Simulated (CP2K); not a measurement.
# 80SiO₂–10CaO–10Al₂O₃ (mol %) glass: a cell of the computed structure

An 80SiO₂–10CaO–10Al₂O₃ (mol %) glass at 2.44 g/cm³. 62 atoms were melted at 4000 K with the pair potential of Pedone and co-workers (2006) and cooled to 300 K at 60 K/ps. After that cell and atoms were relaxed with PBE in CP2K. The frame is the periodic cell; solids at its faces reach over the edge.

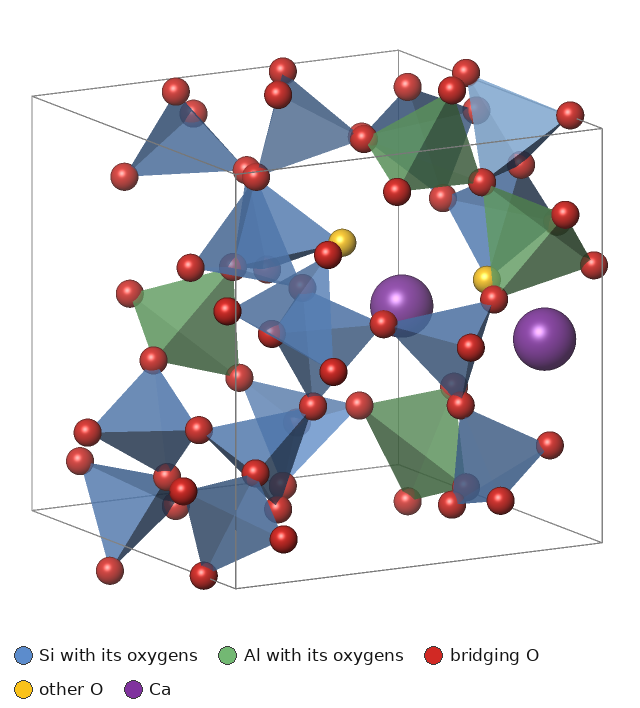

Each solid has a Si or Al atom inside and that atom's oxygens at its corners. 38 of the 40 oxygens (red) bridge: they belong to two or more such atoms. The other 2 (yellow) don't. Neighbouring polyhedra share one corner each, never an edge.

Measured cost: 14 min on 4 MPI ranks of Arm Neoverse V1, shared host (CP2K, relaxation, PBE, CaAl2Si8O20, 62 atoms, k-mesh 1×1×1, basis DZVP-MOLOPT-SR-GTH).
